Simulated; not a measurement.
# Run report: LaNi2Si2, geometry relaxation (part 1 of 2)

The run: geometry relaxation of LaNi2Si2 (I4/mmm, 5 atoms in the cell). Method and program: DFT PBEsol, scalar-relativistic, plane waves, PAW, no spin polarisation.

The structure was built on a prototype by a generator; it need not be a known phase. Figures and captions count atoms from 1; the log counts them from 0 in places.

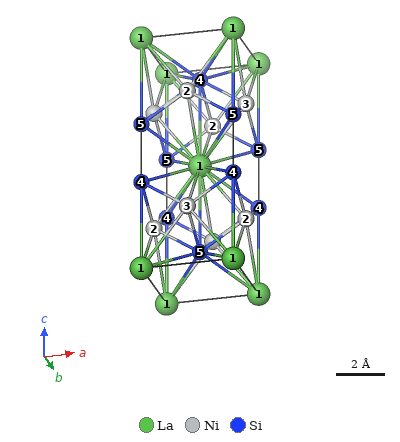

Figure 1. The structure as given in the input (ball-and-stick view of the cell 2 times as large as that of the calculation, set on its symmetry axes, seen at an oblique angle; atoms are numbered from 1 in the order of the input). An atom can appear more than once, as a periodic image.

Key numbers:

- outcome: converged
- space group (tolerance 0.01 Å): I4/mmm (139)
- electrons treated: 55
- free energy: −19018.3366 eV
- Fermi energy: 13.491 eV
- gap on the k-point mesh: none (metallic)
- pressure: 0.12 GPa
- final volume: 79.33 Å³
- largest force (length of the vector) at the end: 0.005 eV/Å
- final cell: a = 5.605 Å, b = 5.605 Å, c = 5.605 Å, α = 137.53°, β = 137.53°, γ = 61.62°
- hardware: 8 threads of Arm Neoverse V1, 24 GiB of memory available, shared host
- wall time: 11 s (CPU time 80 s)
- peak memory: 0.6 GiB

Remarks:

The run has no spin polarisation, so a magnetic state may lie lower.

Input file:
```yaml
crystal:
  lattice:
    - [-1.98916465, 1.98916465, 5.20924801]
    - [1.98916465, -1.98916465, 5.20924801]
    - [1.98916465, 1.98916465, -5.20924801]
  atoms:
    - { symbol: La, position: [0.0, 0.0, 0.0] }
    - { symbol: Ni, position: [0.75, 0.25, 0.5] }
    - { symbol: Ni, position: [0.25, 0.75, 0.5] }
    - { symbol: Si, position: [0.374, 0.374, 0.0] }
    - { symbol: Si, position: [0.626, 0.626, 0.0] }
basis:
  ecutwfc: 420
kpoints:
  mp_grid: { grid: [8, 8, 8] }
hamiltonian:
  xc: pbesol
scf:
  occupations: { method: gaussian, width: 0.1 }
output:
  forces: true
  stress: true
  eigenvalues: true
relax:
  adjacent_minimum: "off"
  f_tol: 0.05
  max_steps: 80
  cell: { stress_tol: 0.5 }
```

Launched with:
```bash
dft run input.yaml --threads 8 --pin off --max-ram 14336MiB --backend cpu --events-out ev --progress --plain --runs-dir out
```

Output:
```
basis.fft_grid_basis auto: the FFT boxes are laid along the combinations [[1, 0, 1], [0, 1, 1], [0, 0, 1]] of the cell's own vectors, 3.978, 3.978 and 5.920 Å long. The dense box has 27×27×40 points. Along the cell's own vectors, as sized, it would have 40×40×40, 2.19 times as many. Of the 16 symmetry operations that the crystal satisfies within crystal.symmetry.tolerance (time reversal apart; of a slab, those that keep its plane) the dense box along the cell's own vectors carries 16, and the one as laid loses 12 of those. basis.fft_grid_basis: typed keeps the cell's own vectors: state it where this run's energies or levels are differenced outside the engine with another run's, or held beside a run that keeps those vectors.
Engine: dft, aarch64-unknown-linux-gnu
Pseudopotentials: kind: paw
Pseudopotential: La, paw, valence charge 11, recommended cutoff 420 eV (normal), La.paw
Pseudopotential: Ni, paw, valence charge 18, recommended cutoff 420 eV (normal), Ni.paw
Pseudopotential: Si, paw, valence charge 4, recommended cutoff 420 eV (normal), Si.paw
Functional definition: PBEsol
  exchange = pbesol_x
  correlation = pbesol_c
Crystal: 5 atoms, lattice volume = 82.447 Å³
Basis set: ecut = 420 eV, 1613 PW (Γ), FFT grids on a1+a3, a2+a3, a3, exchange–correlation on 54×54×80 points (8 copies of the dense FFT grid, shifted against one another)
Bands: 33, of which v1, the nominal top of the filled ones, is band 28 counted from 1 (27 counted from 0)
Symmetry: 16 space group operations
Space group: I4/mmm (ITA 139), of the structure as read, at distance tolerance 4.4e-5 Å
k-points: 59 of 512
Non-local potential: La, projectors of the file, l = 0: 3, l = 1: 2, l = 2: 2, l = 3: 3
Non-local potential: Ni, projectors of the file, l = 0: 3, l = 1: 2, l = 2: 3, l = 3: 1
Non-local potential: Si, projectors of the file, l = 0: 2, l = 1: 2, l = 2: 2
PAW form: soft (Blöchl's): semilocal exchange-correlation on the pseudo side does not see the compensation charge
PAW frozen core: La, regenerated for the run's functional, and the local potential with it (the file was generated under x = pbe(κ = 0.804, μ = 0.2195149727645171), c = pbe(β = 0.06672455060314922))
PAW frozen core: Ni, regenerated for the run's functional, and the local potential with it (the file was generated under x = pbe(κ = 0.804, μ = 0.2195149727645171), c = pbe(β = 0.06672455060314922))
PAW frozen core: Si, regenerated for the run's functional, and the local potential with it (the file was generated under x = pbe(κ = 0.804, μ = 0.2195149727645171), c = pbe(β = 0.06672455060314922))
PAW one-centre angular grid: La, 590 points (default); XC on 64 Gauss nodes
PAW one-centre angular grid: Ni, 590 points (default); XC on 64 Gauss nodes
PAW one-centre angular grid: Si, 110 points (default); XC on 64 Gauss nodes
Initial density: superposition of atomic densities (neutral atoms: chi_scale 0, normalization atom), corrected by the library's trained network
Initial wavefunctions: pseudopotential atomic-orbital guess
Functional: x = pbesol(κ = 0.804, μ = 0.12345679012345678), c = pbesol(β = 0.046)
SCF iter   1: F=—  HF=-19018.087706 eV  |F-HF|=—  |Δ(HF+E_count)|=         —  Δρ=1.64e-2  dr2=1.60e-1  ethr=1.77e-3  ⟨swp⟩=5.9  Hψ=7853  notcnv=0
preconditioner: auto → Kerker (q_TF=auto, 2.550 Å⁻¹)  [metal: Δε(μ)=0.024 eV  Ē_g=6.856 eV  σ=0.100 eV  W_gap=0.13  n_scr=32 (ndim 8)  ℏωp=24.9 eV  f_vac=0.000  D(μ)=4.80/eV (n_scr^D=36)]
SCF iter   2: F=—  HF=-19018.070968 eV  |F-HF|=—  |Δ(HF+E_count)|=   1.67e-2  Δρ=3.54e-3  dr2=8.61e-3  ethr=2.91e-4  ⟨swp⟩=2.3  Hψ=4017  notcnv=0  defer=13
SCF iter   3: F=—  HF=-19018.069957 eV  |F-HF|=—  |Δ(HF+E_count)|=   1.01e-3  Δρ=9.40e-4  dr2=7.91e-4  ethr=1.57e-5  ⟨swp⟩=1.5  Hψ=2057  notcnv=0  defer=15
SCF iter   4: F=—  HF=-19018.069774 eV  |F-HF|=—  |Δ(HF+E_count)|=   1.83e-4  Δρ=2.46e-4  dr2=5.05e-5  ethr=1.44e-6  ⟨swp⟩=2.0  Hψ=3358  notcnv=0  defer=17
SCF iter   5: F=—  HF=-19018.069737 eV  |F-HF|=—  |Δ(HF+E_count)|=   3.77e-5  Δρ=4.97e-5  dr2=2.45e-6  ethr=9.17e-8  ⟨swp⟩=2.2  Hψ=2879  notcnv=0  defer=17
SCF iter   6: F=—  HF=-19018.069736 eV  |F-HF|=—  |Δ(HF+E_count)|=   2.10e-7  Δρ=2.49e-5  dr2=5.38e-7  ethr=4.45e-9  ⟨swp⟩=2.0  Hψ=3380  notcnv=0  defer=16
SCF iter   7: F=-19018.069736 eV  HF=-19018.069736 eV  |F-HF|=1.84e-8  |Δ(HF+E_count)|=   2.58e-8  Δρ=4.41e-6  dr2=2.69e-8  ethr=1.82e-10  ⟨swp⟩=8.7  Hψ=8960  notcnv=0
SCF 1 converged in 7 iterations: F = -19018.069736 eV  dr2 = 2.69e-8
  greatest PAW one-centre occupation: 1.001 electrons in one spin orbital (limit 2), on the Ni atom at site 2 (counted from 0), in its partial waves of l = 1
relax step   1: F+E_penalty+E_count = -19018.06973630 eV  Δ(F+E_penalty+E_count) = +0.000e0 eV  max|allowed force component| = 8.629e-1 eV/Å  Δτ_max = 0.0000 Å  P = -5.349 GPa  Ω = 82.447 Å³  (7 SCF iters, dr2 threshold 1.00e-7 eV, accepted)
Crystal: 5 atoms, lattice volume = 80.124 Å³
Basis set: ecut = 420 eV, 1605 PW (Γ), FFT grids on a1+a3, a2+a3, a3, exchange–correlation on 54×54×80 points (8 copies of the dense FFT grid, shifted against one another)
Initial density: handed on by an earlier stage of this run
Initial wavefunctions: those handed on with the density
iter 1 solved again at ethr=8.12e-5 eV; its pass at ethr=3.10e-3 eV (dr2=4.46e-2 eV) is discarded
SCF iter   1: F=—  HF=-19018.296495 eV  |F-HF|=—  |Δ(HF+E_count)|=         —  Δρ=5.11e-3  dr2=4.47e-2  ethr=8.12e-5  ⟨swp⟩=1.8  Hψ=13425  notcnv=0
preconditioner: auto → Kerker (q_TF=auto, 2.562 Å⁻¹)  [metal: Δε(μ)=0.019 eV  Ē_g=7.111 eV  σ=0.100 eV  W_gap=0.11  n_scr=32 (ndim 8)  ℏωp=25.2 eV  f_vac=0.000  D(μ)=3.77/eV (n_scr^D=32)]
SCF iter   2: F=—  HF=-19018.291535 eV  |F-HF|=—  |Δ(HF+E_count)|=   4.96e-3  Δρ=2.61e-3  dr2=1.59e-2  ethr=8.12e-5  ⟨swp⟩=1.6  Hψ=2264  notcnv=0
SCF iter   3: F=—  HF=-19018.288310 eV  |F-HF|=—  |Δ(HF+E_count)|=   3.22e-3  Δρ=1.38e-3  dr2=1.74e-3  ethr=2.88e-5  ⟨swp⟩=2.0  Hψ=3183  notcnv=0
SCF iter   4: F=—  HF=-19018.288084 eV  |F-HF|=—  |Δ(HF+E_count)|=   2.27e-4  Δρ=3.95e-4  dr2=7.98e-5  ethr=3.17e-6  ⟨swp⟩=2.0  Hψ=3060  notcnv=0
SCF iter   5: F=—  HF=-19018.288037 eV  |F-HF|=—  |Δ(HF+E_count)|=   4.64e-5  Δρ=9.02e-5  dr2=7.10e-6  ethr=1.45e-7  ⟨swp⟩=2.1  Hψ=3010  notcnv=0
SCF iter   6: F=—  HF=-19018.288037 eV  |F-HF|=—  |Δ(HF+E_count)|=   8.97e-8  Δρ=3.01e-5  dr2=8.13e-7  ethr=1.29e-8  ⟨swp⟩=2.0  Hψ=3221  notcnv=0
SCF iter   7: F=-19018.288037 eV  HF=-19018.288037 eV  |F-HF|=1.58e-8  |Δ(HF+E_count)|=   7.58e-8  Δρ=8.90e-6  dr2=5.66e-8  ethr=9.09e-10  ⟨swp⟩=8.8  Hψ=10921  notcnv=0
the search or the solves at the SCF's close seem to have found levels that the self-consistency loop had missed (the run counts 1). By its estimate they hold under 1e-12 electrons; where the run keeps them, the occupations were computed again with them
SCF 2 converged in 7 iterations: F = -19018.288037 eV  dr2 = 5.66e-8
relax step   2: F+E_penalty+E_count = -19018.28803722 eV  Δ(F+E_penalty+E_count) = -2.183e-1 eV  max|allowed force component| = 4.536e-1 eV/Å  Δτ_max = 0.0310 Å  P = -1.721 GPa  Ω = 80.124 Å³  energy of the carried Pulay correction = +4.073e-4 eV  (7 SCF iters, dr2 threshold 5.00e-7 eV, accepted)
Crystal: 5 atoms, lattice volume = 79.437 Å³
Basis set: ecut = 420 eV, 1603 PW (Γ), FFT grids on a1+a3, a2+a3, a3, exchange–correlation on 54×54×80 points (8 copies of the dense FFT grid, shifted against one another)
iter 1 solved again at ethr=2.83e-4 eV; its pass at ethr=3.10e-3 eV (dr2=1.55e-1 eV) is discarded
SCF iter   1: F=—  HF=-19018.350861 eV  |F-HF|=—  |Δ(HF+E_count)|=         —  Δρ=1.19e-2  dr2=1.55e-1  ethr=2.83e-4  ⟨swp⟩=1.4  Hψ=13550  notcnv=0
preconditioner: auto → Kerker (q_TF=auto, 2.566 Å⁻¹)  [metal: Δε(μ)=0.022 eV  Ē_g=7.216 eV  σ=0.100 eV  W_gap=0.12  n_scr=30 (ndim 8)  ℏωp=25.3 eV  f_vac=0.000  D(μ)=4.91/eV (n_scr^D=36)]
SCF iter   2: F=—  HF=-19018.337012 eV  |F-HF|=—  |Δ(HF+E_count)|=   1.38e-2  Δρ=3.62e-3  dr2=2.99e-2  ethr=2.81e-4  ⟨swp⟩=2.6  Hψ=3445  notcnv=0
SCF iter   3: F=—  HF=-19018.331455 eV  |F-HF|=—  |Δ(HF+E_count)|=   5.56e-3  Δρ=1.86e-3  dr2=6.39e-3  ethr=5.43e-5  ⟨swp⟩=2.3  Hψ=3058  notcnv=0
SCF iter   4: F=—  HF=-19018.330542 eV  |F-HF|=—  |Δ(HF+E_count)|=   9.13e-4  Δρ=6.92e-4  dr2=2.99e-4  ethr=1.16e-5  ⟨swp⟩=2.2  Hψ=2516  notcnv=0
SCF iter   5: F=—  HF=-19018.330472 eV  |F-HF|=—  |Δ(HF+E_count)|=   6.99e-5  Δρ=8.03e-5  dr2=5.41e-6  ethr=5.43e-7  ⟨swp⟩=2.1  Hψ=3310  notcnv=0
SCF iter   6: F=—  HF=-19018.330474 eV  |F-HF|=—  |Δ(HF+E_count)|=   2.17e-6  Δρ=3.90e-5  dr2=1.29e-6  ethr=9.09e-10  ⟨swp⟩=10.5  Hψ=13184  notcnv=0
SCF iter   7: F=-19018.330474 eV  HF=-19018.330474 eV  |F-HF|=4.73e-8  |Δ(HF+E_count)|=   2.29e-7  Δρ=1.46e-5  dr2=9.15e-8  ethr=9.09e-10  ⟨swp⟩=6.5  Hψ=9868  notcnv=0
the search or the solves at the SCF's close seem to have found levels that the self-consistency loop had missed (the run counts 1). By its estimate they hold under 1e-12 electrons; where the run keeps them, the occupations were computed again with them
SCF 3 converged in 7 iterations: F = -19018.330474 eV  dr2 = 9.15e-8
relax step   3: F+E_penalty+E_count = -19018.33047371 eV  Δ(F+E_penalty+E_count) = -4.244e-2 eV  max|allowed force component| = 2.100e-2 eV/Å  Δτ_max = 0.0446 Å  P = -0.207 GPa  Ω = 79.437 Å³  energy of the carried Pulay correction = +5.299e-4 eV  (7 SCF iters, dr2 threshold 5.00e-7 eV, accepted)
Crystal: 5 atoms, lattice volume = 79.459 Å³
Basis set: ecut = 420 eV, 1573 PW (Γ), FFT grids on a1+a3, a2+a3, a3, exchange–correlation on 54×54×80 points (8 copies of the dense FFT grid, shifted against one another)
iter 1 solved again at ethr=2.40e-5 eV; its pass at ethr=3.10e-3 eV (dr2=1.32e-2 eV) is discarded
SCF iter   1: F=—  HF=-19018.337775 eV  |F-HF|=—  |Δ(HF+E_count)|=         —  Δρ=3.95e-3  dr2=1.35e-2  ethr=2.40e-5  ⟨swp⟩=2.0  Hψ=12926  notcnv=0
preconditioner: auto → Kerker (q_TF=auto, 2.566 Å⁻¹)  [metal: Δε(μ)=0.017 eV  Ē_g=7.118 eV  σ=0.100 eV  W_gap=0.10  n_scr=30 (ndim 8)  ℏωp=25.3 eV  f_vac=0.000  D(μ)=4.41/eV (n_scr^D=36)]
SCF iter   2: F=—  HF=-19018.336621 eV  |F-HF|=—  |Δ(HF+E_count)|=   1.15e-3  Δρ=1.29e-3  dr2=2.52e-3  ethr=2.40e-5  ⟨swp⟩=1.0  Hψ=1950  notcnv=0
SCF iter   3: F=—  HF=-19018.336380 eV  |F-HF|=—  |Δ(HF+E_count)|=   2.41e-4  Δρ=4.59e-4  dr2=1.77e-4  ethr=4.58e-6  ⟨swp⟩=2.0  Hψ=2537  notcnv=0
SCF iter   4: F=—  HF=-19018.336338 eV  |F-HF|=—  |Δ(HF+E_count)|=   4.19e-5  Δρ=1.65e-4  dr2=2.93e-5  ethr=3.21e-7  ⟨swp⟩=2.0  Hψ=3111  notcnv=0
SCF iter   5: F=—  HF=-19018.336334 eV  |F-HF|=—  |Δ(HF+E_count)|=   4.74e-6  Δρ=8.37e-5  dr2=4.48e-6  ethr=5.32e-8  ⟨swp⟩=2.0  Hψ=2688  notcnv=0
SCF iter   6: F=—  HF=-19018.336333 eV  |F-HF|=—  |Δ(HF+E_count)|=   6.23e-7  Δρ=3.35e-5  dr2=8.28e-7  ethr=8.14e-9  ⟨swp⟩=2.0  Hψ=3016  notcnv=0
SCF iter   7: F=-19018.336333 eV  HF=-19018.336333 eV  |F-HF|=1.72e-7  |Δ(HF+E_count)|=   6.56e-8  Δρ=1.87e-5  dr2=1.95e-7  ethr=9.09e-10  ⟨swp⟩=7.6  Hψ=10226  notcnv=0
SCF 4 converged in 7 iterations: F = -19018.336333 eV  dr2 = 1.95e-7
relax step   4: F+E_penalty+E_count = -19018.33633274 eV  Δ(F+E_penalty+E_count) = -5.859e-3 eV  max|allowed force component| = 5.350e-2 eV/Å  Δτ_max = 0.0043 Å  P = -0.230 GPa  Ω = 79.459 Å³  energy of the carried Pulay correction = +5.259e-4 eV  (7 SCF iters, dr2 threshold 5.00e-7 eV, accepted)
Crystal: 5 atoms, lattice volume = 79.333 Å³
iter 1 solved again at ethr=1.35e-6 eV; its pass at ethr=3.10e-3 eV (dr2=7.43e-4 eV) is discarded
SCF iter   1: F=—  HF=-19018.337003 eV  |F-HF|=—  |Δ(HF+E_count)|=         —  Δρ=1.08e-3  dr2=6.39e-4  ethr=1.35e-6  ⟨swp⟩=3.5  Hψ=12298  notcnv=0
preconditioner: auto → Kerker (q_TF=auto, 2.567 Å⁻¹)  [metal: Δε(μ)=0.016 eV  Ē_g=7.142 eV  σ=0.100 eV  W_gap=0.09  n_scr=30 (ndim 8)  ℏωp=25.4 eV  f_vac=0.000  D(μ)=4.50/eV (n_scr^D=36)]
SCF iter   2: F=—  HF=-19018.336931 eV  |F-HF|=—  |Δ(HF+E_count)|=   7.19e-5  Δρ=2.46e-4  dr2=5.62e-5  ethr=1.16e-6  ⟨swp⟩=2.4  Hψ=2558  notcnv=0
SCF iter   3: F=—  HF=-19018.336882 eV  |F-HF|=—  |Δ(HF+E_count)|=   4.93e-5  Δρ=1.15e-4  dr2=1.31e-5  ethr=1.02e-7  ⟨swp⟩=2.2  Hψ=3149  notcnv=0
SCF iter   4: F=—  HF=-19018.336878 eV  |F-HF|=—  |Δ(HF+E_count)|=   3.81e-6  Δρ=5.95e-5  dr2=2.61e-6  ethr=2.39e-8  ⟨swp⟩=2.0  Hψ=3178  notcnv=0
iter 5 did not close the SCF: its close was put off for the readings that it lacked (scf_convergence_deferred on its scf_iter line)
SCF iter   5: F=-19018.336878 eV  HF=-19018.336878 eV  |F-HF|=1.11e-8  |Δ(HF+E_count)|=   2.84e-7  Δρ=8.20e-6  dr2=3.68e-8  ethr=4.75e-9  ⟨swp⟩=2.2  Hψ=2633  notcnv=0
SCF iter   6: F=-19018.336878 eV  HF=-19018.336878 eV  |F-HF|=1.47e-9  |Δ(HF+E_count)|=   3.09e-9  Δρ=1.72e-6  dr2=2.26e-9  ethr=6.70e-11  ⟨swp⟩=4.6  Hψ=9823  notcnv=0
SCF 5 converged in 6 iterations: F = -19018.336878 eV  dr2 = 2.26e-9
relax step   5: F+E_penalty+E_count = -19018.33687771 eV  Δ(F+E_penalty+E_count) = -5.450e-4 eV  max|allowed force component| = 4.587e-3 eV/Å  Δτ_max = 0.0059 Å  P = +0.112 GPa  Ω = 79.333 Å³  energy of the carried Pulay correction = +5.486e-4 eV  (6 SCF iters, dr2 threshold 1.79e-7 eV, accepted)
Basis set: ecut = 420 eV, 1573 PW (Γ), FFT grids on a1+a3, a2+a3, a3, exchange–correlation on 60×60×80 points (8 copies of the dense FFT grid, shifted against one another)
Initial wavefunctions: pseudopotential atomic-orbital guess (no wavefunctions were taken with the density)
iter 1 solved again at ethr=1.82e-6 eV; its pass at ethr=3.10e-3 eV (dr2=1.00e-3 eV) is discarded
```
